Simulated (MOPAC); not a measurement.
# C4H8S (ethyl vinyl sulfide): MNDOD

What is the vertical ionisation energy of C4H8S (ethyl vinyl sulfide) at MNDOD? 

The results are computed with MOPAC 23.2.5.

7 further runs of the same task are left out: 7 set aside as unsound or not needed.

### 1 Starting point

C4H8S has 13 atoms, charge 0, and is taken as a singlet. SMILES: `C=CSCC`. The shape was relaxed beforehand at MNDOD. This is one conformer, not always the lowest.

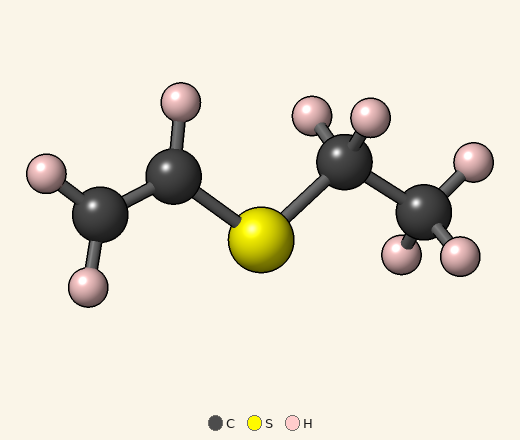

Viewed from a chosen angle; carbon dark grey, sulfur yellow, hydrogen pink.

### 2 The harmonic vibrations at MNDOD

c4h8s.mop

```
mndod thermo(200,600,200) force aux(precision=9) threads=1
C4H8S, MNDOD

C      2.157049 +1     1.911084 +1    -0.925696 +1
C      1.083386 +1     1.390521 +1    -0.302562 +1
S      0.534829 +1    -0.245757 +1    -0.565708 +1
C     -0.912397 +1    -0.527197 +1     0.474331 +1
C     -1.455918 +1    -1.951784 +1     0.311569 +1
H      2.481765 +1     2.936121 +1    -0.747346 +1
H      2.780636 +1     1.376619 +1    -1.641463 +1
H      0.504891 +1     1.994002 +1     0.407308 +1
H     -1.712091 +1     0.209153 +1     0.216457 +1
H     -0.648756 +1    -0.348473 +1     1.545191 +1
H     -2.342681 +1    -2.088926 +1     0.965662 +1
H     -1.776586 +1    -2.159378 +1    -0.730128 +1
H     -0.708385 +1    -2.718995 +1     0.600789 +1
```

The run is started by

```bash
$ mopac c4h8s.mop
```

c4h8s.out:

```text
MOPAC v23.2.5
MNDOD CALCULATION RESULTS
[...]
           Empirical Formula: C4 H8 S  =    13 atoms
      MOLECULAR POINT GROUP   :   Cs
[...]
 DIPOLE           X         Y         Z       TOTAL
 POINT-CHG.     0.298     0.532     0.003     0.609
 HYBRID         0.484    -1.522     0.009     1.597
 SUM            0.782    -0.990     0.012     1.262
          GRADIENT NORM =   0.04413
[...]
          ZERO POINT ENERGY      71.977 KCAL/MOL
[...]
 FREQUENCY            28.92         C  4 -- C  5         +26.8% (999.0%)      0.0%
[...]
 FREQUENCY            80.62         C  4 -- C  5         +13.8% (448.3%)      0.0%
[...]
 FREQUENCY          3339.54         C  5 -- H 13         +34.5% ( 56.9%)     96.1%
[...]
 FREQUENCY          3359.71         C  2 -- H  8         +88.7% ( 95.4%)    100.0%
[...]
 FREQUENCY          3394.60         C  1 -- H  6         +50.4% ( 72.6%)     98.1%
[...]
 FREQUENCY          3426.81         C  1 -- H  7         +54.7% ( 73.2%)     96.7%
[...]
   TEMP. (K)   PARTITION FUNCTION   H.O.F.    ENTHALPY  HEAT CAPACITY ENTROPY
                                   KCAL/MOL   CAL/MOLE    CAL/K/MOL  CAL/K/MOL
 298.00  VIB.     0.1424D+03                  2610.9035    16.1721    18.6161
         ROT.     0.1190D+06                   888.3052     2.9809    26.2055
         INT.     0.1695D+08                  3499.2087    19.1529    44.8216
         TRA.     0.8004D+27                  1480.5087     4.9681    39.3404
         TOT.                        8.496    4979.7174    24.1211    84.1620
 200.00  VIB.     0.3161D+02                  1284.8222    11.1044    13.2871
         ROT.     0.6542D+05                   596.1780     2.9809    25.0167
[...]
           FORCE CONSTANT IN CARTESIAN COORDINATES (Millidynes/A)
    ATOM   CHEMICAL       X               Y               Z
   NUMBER   SYMBOL  FORCE CONSTANT  FORCE CONSTANT  FORCE CONSTANT
      1       C       14.775608        9.810454        2.224242
      2       C       13.975664        8.799074        1.864833
      3       S        6.697251        5.265671        0.476541
      4       C        7.482724        8.668315        8.393396
      5       C        8.897531        9.061635        9.063103
      6       H        2.438904        4.831372        0.368000
      7       H        2.724680        4.562707        0.373096
      8       H        2.358278        4.865058        0.375279
      9       H        1.071856        2.384874        3.970557
     10       H        1.050489        2.365570        4.011228
[...]
 * JOB ENDED NORMALLY *
[...]
```

It took 0.26 s on 1 thread of Arm Neoverse V2, shared host.

### 3 The doublet cation: a single-point energy at MNDOD

calc.mop

```
MNDOD CHARGE=1 DISP 1SCF DOUBLET UHF AUX(PRECISION=9) THREADS=1
C4H8S energy

C 2.157049 1 1.911084 1 -0.925696 1
C 1.083386 1 1.390521 1 -0.302562 1
S 0.534829 1 -0.245757 1 -0.565708 1
C -0.912397 1 -0.527197 1 0.474331 1
C -1.455918 1 -1.951784 1 0.311569 1
H 2.481765 1 2.936121 1 -0.747346 1
H 2.780636 1 1.376619 1 -1.641463 1
H 0.504891 1 1.994002 1 0.407308 1
H -1.712091 1 0.209153 1 0.216457 1
H -0.648756 1 -0.348473 1 1.545191 1
H -2.342681 1 -2.088926 1 0.965662 1
H -1.776586 1 -2.159378 1 -0.730128 1
H -0.708385 1 -2.718995 1 0.600789 1
```

The run is started by

```bash
$ mopac calc.mop
```

calc.out (excerpt; [...] marks lines left out):

```text
MOPAC v23.2.5
MNDOD CALCULATION RESULTS
[...]
           Empirical Formula: C4 H8 S  =    13 atoms
      MOLECULAR POINT GROUP   :   Cs
[...]
     SCF FIELD WAS ACHIEVED
[...]
                              SUM =        190.46061 KCAL/MOL = FINAL HEAT OF FORMATION
          TOTAL ENERGY            =       -805.26754 EV
          ELECTRONIC ENERGY       =      -2907.23179 EV
          CORE-CORE REPULSION     =       2101.96425 EV
          COSMO AREA              =        136.45 SQUARE ANGSTROMS
          COSMO VOLUME            =        123.74 CUBIC ANGSTROMS
          IONIZATION POTENTIAL    =         15.094822 EV
          ALPHA SOMO LUMO (EV)    =        -15.095 -4.905
          BETA  SOMO LUMO (EV)    =        -15.775 -7.463
          NO. OF ALPHA ELECTRONS  =         15
          NO. OF BETA  ELECTRONS  =         14
          MOLECULAR WEIGHT        =         88.1672         POINT GROUP:  Cs
[...]
                             CARTESIAN COORDINATES
   1    C        2.157049000     1.911084000    -0.925696000
[...]
              NET ATOMIC CHARGES AND DIPOLE CONTRIBUTIONS
  ATOM NO.   TYPE          CHARGE      No. of ELECS.   s-Pop       p-Pop       d-Pop
    1          C           0.173132        3.8269     1.24092     2.58595
    2          C          -0.411380        4.4114     1.27090     3.14048
    3          S           0.863943        5.1361     1.71627     3.31635     0.10345
    4          C          -0.271508        4.2715     1.26998     3.00153
    5          C           0.024061        3.9759     1.21859     2.75735
    6          H           0.099504        0.9005     0.90050
    7          H           0.083146        0.9169     0.91685
    8          H           0.138066        0.8619     0.86193
    9          H           0.096389        0.9036     0.90361
   10          H           0.096284        0.9037     0.90372
   11          H           0.052927        0.9471     0.94707
   12          H           0.027772        0.9722     0.97223
[...]
 DIPOLE           X         Y         Z       TOTAL
 POINT-CHG.     2.079     0.249    -1.558     2.610
 HYBRID        -0.640     1.212     1.028     1.713
 SUM            1.439     1.462    -0.531     2.119
[...]
                    (S**2)  =    0.833597
[...]
 * JOB ENDED NORMALLY *
[...]
```

Wall time 0.04 s (1 thread of Arm Neoverse V2, shared host).

### 4 What came out

At MNDOD:

| quantity | value |
| --- | --- |
| run 2, MNDOD: heat of formation | 8.5 kcal/mol |
| run 2, MNDOD: lowest harmonic wavenumber | 29 cm⁻¹ |
| run 2, MNDOD: highest harmonic wavenumber | 3427 cm⁻¹ |
| run 2, MNDOD: zero-point energy | 301.2 kJ/mol |
| doublet cation: total energy | -29.59304 Eh |
| doublet cation: HOMO energy (over α and β) | -15.10 eV |
| doublet cation: LUMO energy (over α and β) | -7.46 eV |
| doublet cation: heat of formation | 190.5 kcal/mol |
| doublet cation: ⟨S²⟩ | 0.834 |
| vertical ionisation energy (to the doublet cation) | 7.891 eV |

**Reading.** Removing an electron at fixed nuclei costs 7.89 eV (182 kcal/mol). All 33 modes (run 2, MNDOD) are real, though the softest (29 cm⁻¹) is within numerical noise.
